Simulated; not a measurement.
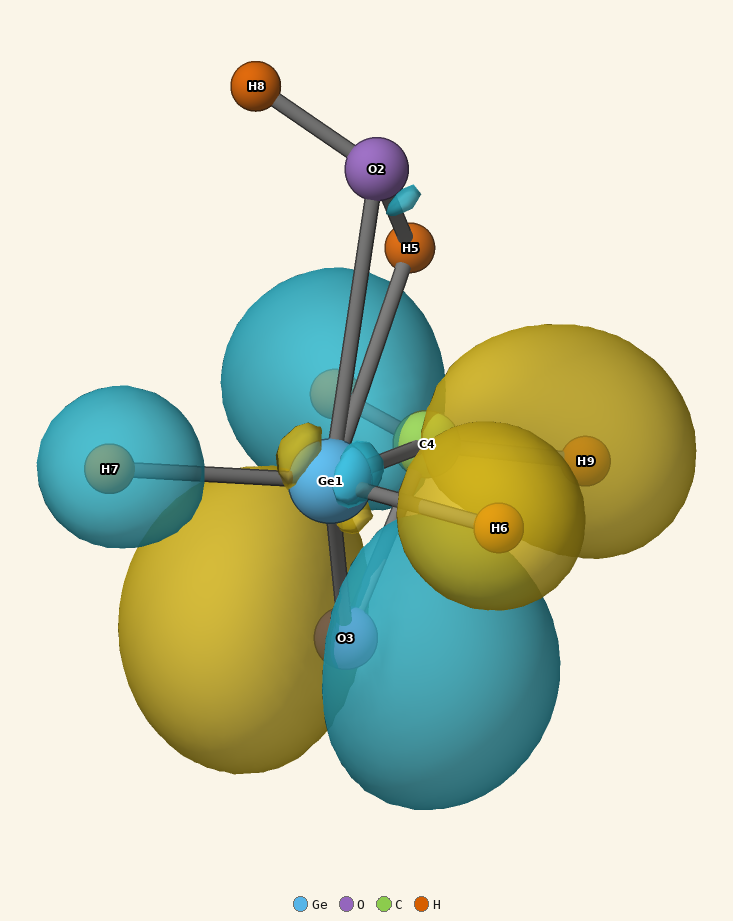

CH6GeO2. The HOMO−1 at ±0.1 Å⁻³ᐟ² (yellow and cyan are the two phases), seen at an oblique angle.

A transition-state structure; geometry: PBE0-D4/def2-TZVP.

Computed with RKS PBE0-D4/def2-TZVPP.

```xyz
10

Ge   -0.3956   -0.5421    0.7946
O     0.8452    1.1191    0.8829
O    -0.9700   -1.2422   -0.7366
C     0.0372   -0.2812   -1.2330
H     0.6667    0.7411   -0.1994
H     0.5415   -1.4868    1.5401
H    -1.5627    0.1087    1.5471
H     0.4097    1.9630    1.0553
H     0.8582   -0.8051   -1.7273
H    -0.4302    0.4256   -1.9235
```

Q: Where does this orbital lie, and at what energy?

A: It lies mainly on O3 (about 65 %), C4 (about 10 %) and Ge1 (about 10 %). Its energy is −7.59 eV.

A run of the PBE0-D4/def2-TZVPP calculation behind this (10 atoms in its input) took 2.9 s on 4 threads of Arm Neoverse V1. The host was shared with other jobs. The program was a development build.
